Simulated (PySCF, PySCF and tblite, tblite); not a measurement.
# C₄H₆F₂: telling isomers apart by computed NMR, part 4 of 4

PySCF and tblite. Atoms count from 0. Earlier steps stand in the parts before.

## (22) The ensemble, isomer B: properties at CAM-B3LYP/pcSseg-1 in tetrahydrofuran

Job settings and geometry (Å):

```
{"job": {"study": "conf", "smiles": "C/C(F)=C/CF", "search": {"seed": 8478, "n_embed": 60, "ff_keep": 14, "window": 2.5, "nmax": 6, "temps": [250, 298.15, 350], "t_ref": 298.15, "order": 0.0005}, "level": {"nmr": {"xc": "CAM-B3LYP", "basis": "pcSseg-1", "solvent": "tetrahydrofuran"}, "alter": {"geometry": "GFN1-xTB"}, "change": "CAM-B3LYP/pcSseg-1; solvent tetrahydrofuran; GFN1-xTB geometries"}, "kind": "conf"}, "charge": 0, "multiplicity": 1}
C     -1.965135     0.085603    -0.104534
C     -0.556308    -0.306226     0.181754
F     -0.459819    -1.580431     0.596291
C      0.541646     0.426965     0.095493
C      1.908910    -0.090526     0.426316
F      2.817318     0.458711    -0.439880
H     -2.569962    -0.022955     0.797065
H     -2.015082     1.116344    -0.450022
H     -2.379385    -0.572211    -0.869889
H      0.487704     1.456194    -0.234138
H      1.972360    -1.179527     0.324778
H      2.218951     0.207373     1.436903
```

Standard output:

```text
conformer  sym    E(xTB)   E(DFT)   G(298.15 K)  weight  dipole/D
    1     C1      0.000    0.000    0.000   1.0000    2.546

mean shielding (ppm) by class
class atoms           250 K   298.15 K      350 K
  0 C  0            164.526    164.526    164.526
  1 C  1              13.02      13.02      13.02
  2 F  2             281.88     281.88     281.88
  3 C  3             71.219     71.219     71.219
  4 C  4            102.586    102.586    102.586
  5 F  5            433.122    433.122    433.122
  6 H  6,7,8         29.582     29.582     29.582
  7 H  9             26.398     26.398     26.398
  8 H  10,11         26.135     26.135     26.135
```

Wall time 11 s (1 thread of Intel Xeon Platinum 8488C, shared host). This counts the runs that the step sums up.

Against the first level, at 298 K (shieldings, ppm; largest changes first):

| atoms | WP04/pcSseg-1 in dimethylsulfoxide | CAM-B3LYP/pcSseg-1 in tetrahydrofuran | change |
| --- | --- | --- | --- |
| F5 | 420.8 | 433.1 | +12.3 |
| C4 | 90.6 | 102.6 | +12.0 |
| C0 | 153.4 | 164.5 | +11.1 |
| C1 | 3.5 | 13.0 | +9.5 |
| C3 | 63.0 | 71.2 | +8.2 |
| F2 | 281.1 | 281.9 | +0.8 |
| H9 | 26.75 | 26.40 | -0.36 |
| H10, H11 | 26.48 | 26.14 | -0.35 |
| H6, H7, H8 | 29.82 | 29.58 | -0.23 |

Weights: from PBE0/def2-SVP in dimethylsulfoxide energies 1: 100 %; from CAM-B3LYP/pcSseg-1 in tetrahydrofuran energies 1: 100 % (with a dispersion term where the level has one and the same thermal terms, so they don't follow from the SCF energies alone). Times: 32 s and 11 s.

## (23) Which isomer fits the signals?

Job settings and geometry (Å):

```
{"job": {"study": "set", "relation": "E/Z isomers", "members": [{"smiles": "[CH3:1]/[C:2]([F:3])=[CH:4]\\[CH2:5][F:6]"}, {"smiles": "[CH3:1]/[C:2]([F:3])=[CH:4]/[CH2:5][F:6]"}], "charge": 0, "search": {"seed": 8478, "n_embed": 60, "ff_keep": 14, "window": 2.5, "nmax": 6, "temps": [250, 298.15, 350], "t_ref": 298.15, "order": 0.0005}, "level": {"nmr": {"xc": "WP04", "basis": "pcSseg-1", "solvent": "dimethylsulfoxide"}, "sp": {"xc": "PBE0", "basis": "def2-SVP", "solvent": "dimethylsulfoxide"}, "j": {"xc": "B3LYP", "basis": {"default": "6-31G*", "H": "pcJ-1", "F": "pcJ-1"}, "nuclei": ["H", "F", "P", "Si", "B"]}}, "dp4": {"C": [2.0, 10], "H": [0.15, 10]}, "second_levels": [{"nmr": {"xc": "B97-2", "basis": "pcSseg-1", "solvent": "dimethylsulfoxide"}, "wide": true, "sp": {"xc": "PBE0", "basis": "6-31+G*", "solvent": "dimethylsulfoxide"}, "change": "B97-2/pcSseg-1; solvent dimethylsulfoxide; energies PBE0/6-31+G*"}, {"nmr": {"xc": "CAM-B3LYP", "basis": "pcSseg-1", "solvent": "tetrahydrofuran"}, "wide": true, "alter": {"geometry": "GFN1-xTB"}, "change": "CAM-B3LYP/pcSseg-1; solvent tetrahydrofuran; GFN1-xTB geometries"}], "kind": "set"}, "charge": 0, "multiplicity": 1}
C     -1.574485    -0.496647    -0.066319
C     -0.674358     0.680269    -0.172158
F     -1.373847     1.833527    -0.353786
C      0.644194     0.793788    -0.121718
C      1.671415    -0.273109     0.071589
F      1.195518    -1.549639    -0.083942
H     -2.280221    -0.334404     0.748332
H     -1.017559    -1.407863     0.110940
H     -2.148827    -0.596824    -0.987250
H      1.072672     1.781480    -0.218201
H      2.094788    -0.220464     1.083876
H      2.478748    -0.152302    -0.660778
```

Standard output:

```text
isomer  G rel   conformers  SMILES
A     0.162      3   C/C(F)=C\CF
B     0.000      1   C/C(F)=C/CF

signals of isomer B at the second level: probabilities [0.056, 0.944]

signals of isomer B at the second level: probabilities [0.04962, 0.95038]
```

The 2 candidates (E/Z isomers), with energies and dipoles from their ensembles above, at 298 K; shieldings at WP04/pcSseg-1 in dimethylsulfoxide:

| isomer | SMILES | conformers | ΔE | ΔG | μ rms (D) |
| --- | --- | --- | --- | --- | --- |
| A | C/C(F)=C\CF | 3 | 1.11 | 0.16 | 2.04 |
| B | C/C(F)=C/CF | 1 | 0.00 | 0.00 | 2.53 |

Energies in kcal/mol.

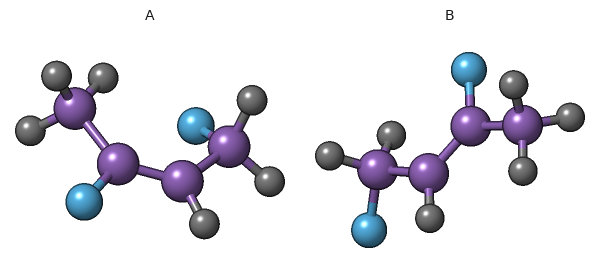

The leading conformer of each candidate.

The signals of isomer B, computed at a second level (B97-2/pcSseg-1 in dimethylsulfoxide), stand in for a spectrum. The test takes 4 C values, 4 H values (hydrogens on carbon alone). Each candidate's shieldings are matched to them by assigned atoms (like hydrogens of one group may swap) by a straight-line fit, or by a shift alone where signals are few or close (slope 1; a small slope inflates the errors), and the errors are weighed by Student-t tails (C: width 2.0 ppm, H: width 0.15 ppm).

| candidate | C slope | C mean error | C largest | H slope | H mean error | H largest | P(C) | P(H) | P(all) |
| --- | --- | --- | --- | --- | --- | --- | --- | --- | --- |
| A | 1.05 | 0.9 | 1.7 | 0.95 | 0.07 | 0.14 | 21.8 | 17.5 | 5.6 |
| B | 1.03 | 0.2 | 0.5 | 0.97 | 0.01 | 0.02 | 78.2 | 82.5 | 94.4 |

Errors in ppm, probabilities in per cent.

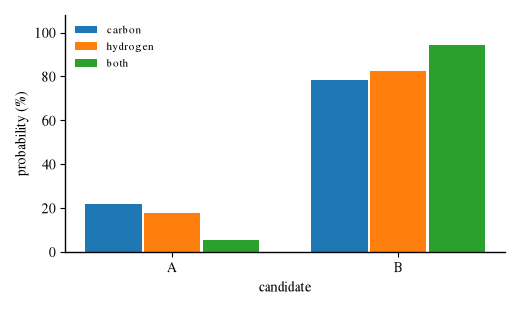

Probabilities for the signals of isomer B.

The signals of isomer B, computed at a second level (CAM-B3LYP/pcSseg-1 in tetrahydrofuran on GFN1-xTB geometries), stand in for a spectrum. The test takes 4 C values, 4 H values (hydrogens on carbon alone). Each candidate's shieldings are matched to them by assigned atoms (like hydrogens of one group may swap) by a straight-line fit, or by a shift alone where signals are few or close (slope 1; a small slope inflates the errors), and the errors are weighed by Student-t tails (C: width 2.0 ppm, H: width 0.15 ppm).

| candidate | C slope | C mean error | C largest | H slope | H mean error | H largest | P(C) | P(H) | P(all) |
| --- | --- | --- | --- | --- | --- | --- | --- | --- | --- |
| A | 1.01 | 1.7 | 2.9 | 0.95 | 0.05 | 0.10 | 14.0 | 24.3 | 5.0 |
| B | 0.99 | 1.0 | 1.8 | 0.97 | 0.01 | 0.01 | 86.0 | 75.7 | 95.0 |

Errors in ppm, probabilities in per cent.

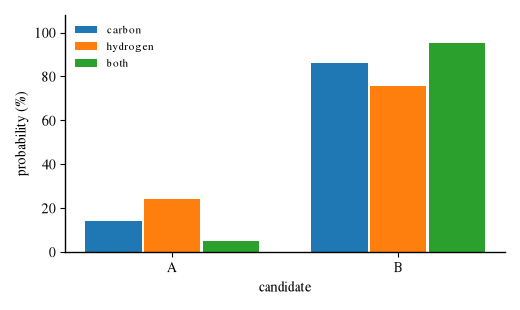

Probabilities for the signals of isomer B.

## (24) Summary of results

This closing draws on all 4 parts.

```
                                                                   quantity                                                 value
                                                       conformers, isomer A   3; the first in weight is no. 2 (C1), 36 % at 298 K
                                          root-mean-square dipole, isomer A                                                2.04 D
         averaged 13C shifts, isomer A (WP04/pcSseg-1 in dimethylsulfoxide)                          174.3, 112.2, 86.2, 20.0 ppm
          averaged 1H shifts, isomer A (WP04/pcSseg-1 in dimethylsulfoxide)                                  5.45, 5.34, 2.22 ppm
                                                       conformers, isomer B  1; the first in weight is no. 1 (C1), 100 % at 298 K
                                          root-mean-square dipole, isomer B                                                2.53 D
         averaged 13C shifts, isomer B (WP04/pcSseg-1 in dimethylsulfoxide)                          172.4, 112.9, 85.3, 22.5 ppm
          averaged 1H shifts, isomer B (WP04/pcSseg-1 in dimethylsulfoxide)                                  5.49, 5.22, 2.16 ppm
                                                      lowest in free energy              A, B, within 0.5 kcal/mol of one another
                         signals of B (B97-2/pcSseg-1 in dimethylsulfoxide)                                      best fit B, 94 %
signals of B (CAM-B3LYP/pcSseg-1 in tetrahydrofuran on GFN1-xTB geometries)                                      best fit B, 95 %
```

What this shows: Conformer 2 leads for isomer A with 36 % at 298 K, and its share goes from 36 % at 250 K to 36 % at 350 K. xTB puts no. 1 lowest, DFT no. 3. Among conformers of isomer A over 5 %, C1 differs by 5.6 ppm, while the average moves by 0.0 ppm from 250 to 350 K. Among vicinal couplings, F5–H9 differs most between the conformers listed (19.8 for no. 2, 17.4 for no. 3, 30.6 for no. 1; average 22.4 Hz). The search found one conformer for isomer B in the window, so the averages are its own values. Going from WP04/pcSseg-1 in dimethylsulfoxide to B97-2/pcSseg-1 in dimethylsulfoxide moves C1 of isomer B most, by 16.2 ppm of raw shielding. Between WP04/pcSseg-1 in dimethylsulfoxide and CAM-B3LYP/pcSseg-1 in tetrahydrofuran, F5 of isomer B changes most, by 12.3 ppm of raw shielding (the geometries differ too). The test names the right isomer, B, with 94 %. The test names the right isomer, B, with 95 %. The stand-in spectrum is computed, so it shares conformers and some errors with the candidates; a measured one would test harder.
